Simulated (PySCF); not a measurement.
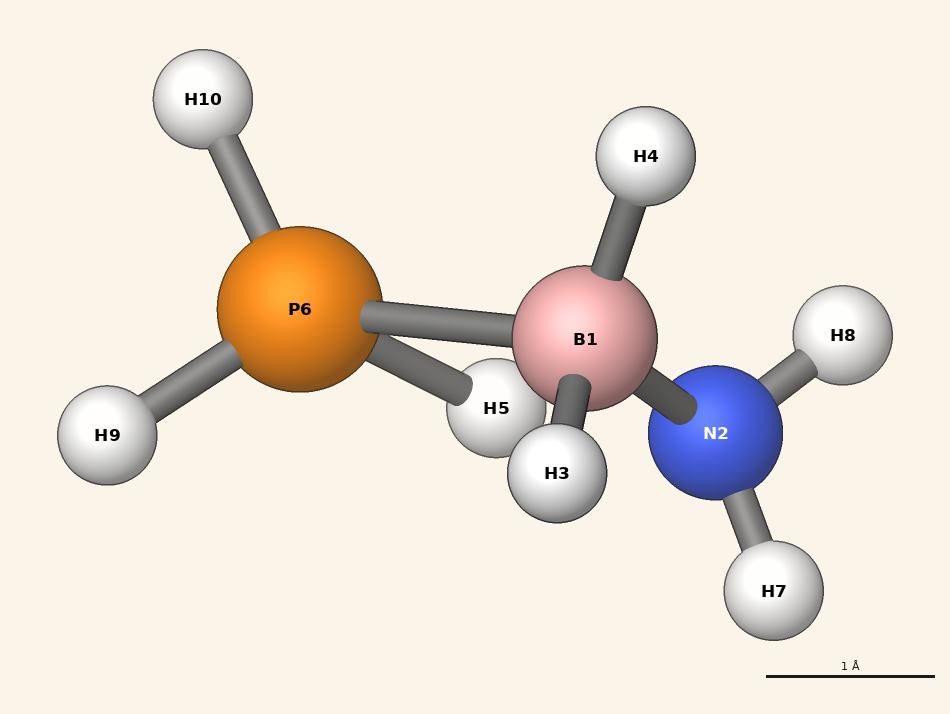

Orthographic view with a scale bar. The geometry was computed by a saddle-point search with PBE0-D4/def2-TZVP.

Write Cartesian coordinates in Å in the frame of the picture: x to the right, y up, z towards the viewer, origin at the mean of the atomic positions.

```xyz
10
BH7NP
B    0.37   0.12   0.78
N    1.15  -0.45  -0.46
H    0.21  -0.69   1.67
H    0.74   1.21   1.14
H   -0.16  -0.30  -1.19
P   -1.33   0.29  -0.28
H    1.50  -1.39  -0.35
H    1.91   0.14  -0.78
H   -2.48  -0.46   0.03
H   -1.91   1.55  -0.56
```

Timing: the run behind this (10 atoms in its input) took 69 s on 4 threads of Arm Neoverse V2. The host was shared with other jobs.
